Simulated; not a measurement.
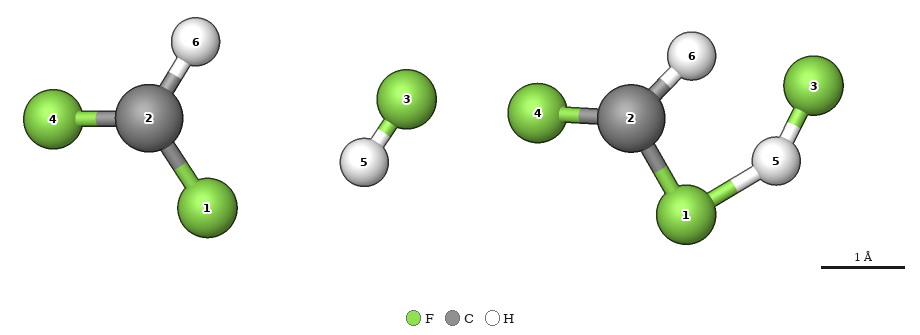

Two geometries of CH$_{2}$F$_{3}$ (multiplicity 2) (started from a transition state, displaced along its imaginary mode), drawn at one scale. One is the start of a relaxation, the other its converged end. Style: ball-and-stick. Shown at a tilt.

Computed with UKS PBE0-D4/def2-TZVP. Settings: force threshold 0.005 eV/Å; at most 200 steps.

Question: Which geometry has the lower energy?

Answer: The left one is the relaxed one. The largest move after the best rigid fit is that of F3, 0.67 Å. Largest moves by element: F 0.67 Å, H 0.60 Å, C 0.27 Å. Some distances before and after: F1–H5 1.285 → 2.010 Å, F3–H5 1.030 → 0.924 Å, F1–C2 1.381 → 1.336 Å, C2–H6 1.069 → 1.089 Å. Among the angles between lasting bonds that change: F1–C2–H6 103.4° → 113.6°, F4–C2–H6 118.5° → 115.3°. The energy falls by 27.0 kcal/mol in 10 accepted moves (11 points after the start). The largest force component goes from 2.7 to 0.0016 eV/Å. The line search rejected the trial step at point 6 of the run, counted from 0. The run took 18 s on 4 threads of Arm Neoverse V1, with other jobs on the host.
